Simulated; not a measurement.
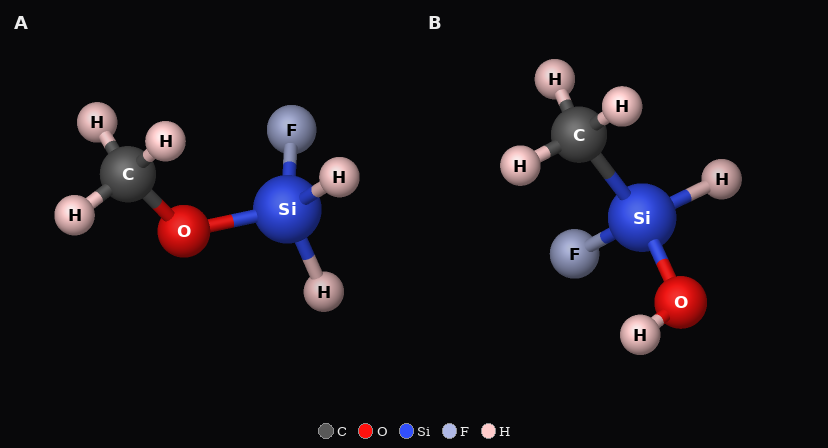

2 stationary structures of one formula. Geometries: PBE0-D4/def2-TZVP. Electronic energies: PBE0-D4/def2-TZVP, without zero-point energy. Each is one conformer, not always the lowest.

How are they related?

Answer. They are constitutional isomers of CH5FOSi: A `CO[SiH2]F`, B `C[Si@@H](O)F`.

Rank them by energy, lowest first.

Answer. B is lowest; A lies 104.8 kJ/mol above it (a minimum).

Give E(B) − E(A) in kJ/mol at these levels too: RHF-CCSD(T) (frozen core)/def2-QZVPP; ωB97M-V/def2-QZVPP; B2PLYP (frozen core)/def2-TZVPP; BHLYP-D4/def2-TZVPP; PBE0-D4/def2-TZVPP; ωB97M-V/def2-TZVPP; CCSD(T)/CBS (from def2-TZVPP and def2-QZVPP); B3LYP-D4/def2-TZVPP.

| level | E(B) − E(A) (kJ/mol) |
| --- | --- |
| RHF-CCSD(T) (frozen core)/def2-QZVPP | −107.8 |
| ωB97M-V/def2-QZVPP | −108.7 |
| B2PLYP (frozen core)/def2-TZVPP | −103.9 |
| BHLYP-D4/def2-TZVPP | −101.5 |
| PBE0-D4/def2-TZVPP | −108.9 |
| ωB97M-V/def2-TZVPP | −108.7 |
| CCSD(T)/CBS (from def2-TZVPP and def2-QZVPP) | −109.7 |
| B3LYP-D4/def2-TZVPP | −101.4 |

Time and hardware: 16 of the runs behind this (inputs of 9 atoms) took 2.5 s to 2.1 min of wall time each (median 7.5 s), on 2 threads (processor not recorded), plus one NVIDIA H100 GPU for 2 of the runs. Some GPUs were shared, so the times are rough. The program was a development build.
